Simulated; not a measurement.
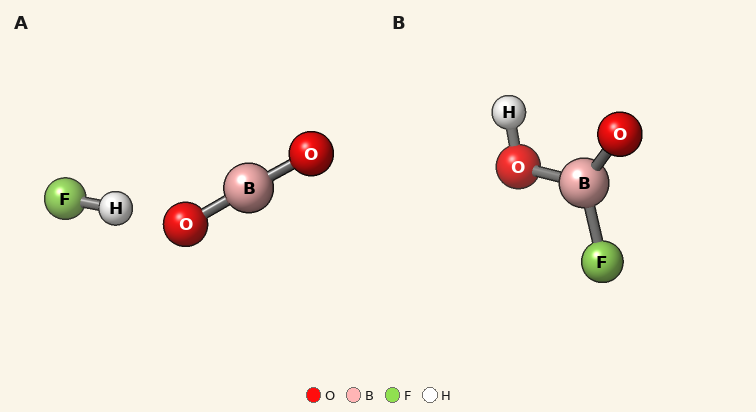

2 stationary structures of one formula. Charge −1, singlet. Geometries: PBE0-D4/def2-TZVPD. Electronic energies: RHF-CCSD(T) (frozen core)/def2-TZVPPD, without zero-point energy. No frequency run is at hand to confirm each as a minimum.

Rank them by energy, lowest first.

B is lowest (Cs); A lies 3.6 kcal/mol above it (Cs).

Give E(B) − E(A) in kcal/mol at these levels too: PBE0-D4/def2-TZVPD; PBE0-D4/def2-TZVPPD; ωB97M-V/def2-TZVPPD; B3LYP-D4/def2-TZVPPD; RHF-CCSD(T) (frozen core)/def2-TZVPPD; PBE-D4/def2-TZVPPD; r2SCAN-D4/def2-TZVPPD.

```csv
level,E(B) − E(A) (kcal/mol)
PBE0-D4/def2-TZVPD,−3.2
PBE0-D4/def2-TZVPPD,−3.2
ωB97M-V/def2-TZVPPD,−3.9
B3LYP-D4/def2-TZVPPD,−0.7
RHF-CCSD(T) (frozen core)/def2-TZVPPD,−3.6
PBE-D4/def2-TZVPPD,0.0
r2SCAN-D4/def2-TZVPPD,−3.1
```

Timing: 14 timed runs behind this (inputs of 5 atoms) needed 0.95 to 29 s of wall time each (median 2 s), on 2 threads of Intel Xeon Platinum 8488C. The hosts were shared with other jobs. The program was a development build.
